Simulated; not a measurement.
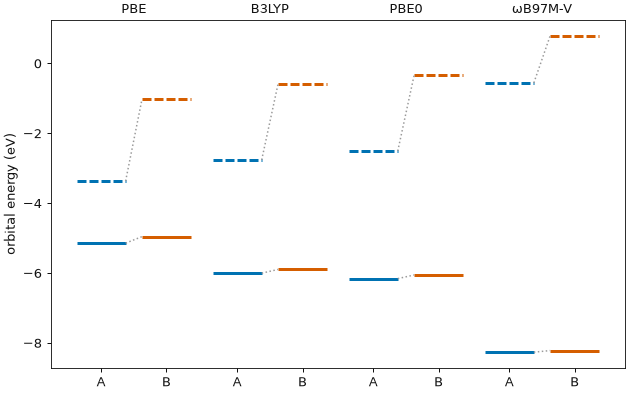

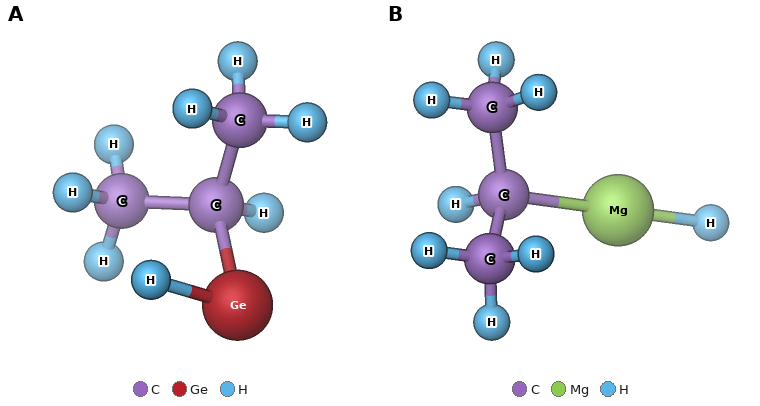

One change: A, C₃H₈Ge (SMILES C[CH](C)[GeH]), becomes B, C₃H₈Mg (SMILES C[CH](C)[MgH]). GeH on C is replaced by MgH. HOMO (solid) and LUMO (dashed) computed in def2-TZVPP at PBE0-D4/def2-TZVP geometries, both minima by their frequencies, gas phase. Empty levels above zero depend strongly on the basis.

### What does the change do to HOMO and LUMO?

PBE: the HOMO rises by 0.19 eV, the LUMO rises by 2.33 eV, and the separation goes from 1.78 to 3.93 eV. B3LYP: the HOMO rises by 0.11 eV, the LUMO rises by 2.17 eV, and the separation goes from 3.24 to 5.30 eV. PBE0: the HOMO rises by 0.10 eV, the LUMO rises by 2.16 eV, and the separation goes from 3.65 to 5.71 eV. ωB97M-V: the HOMO rises by 0.05 eV, the LUMO rises by 1.35 eV, and the separation goes from 7.71 to 9.01 eV.

### Do the functionals agree on the effect?

They agree on the direction for both levels; the HOMO shift lies between 0.05 and 0.19 eV and the LUMO shift between 1.35 and 2.33 eV, while the separations themselves differ by up to 5.9 eV between functionals.
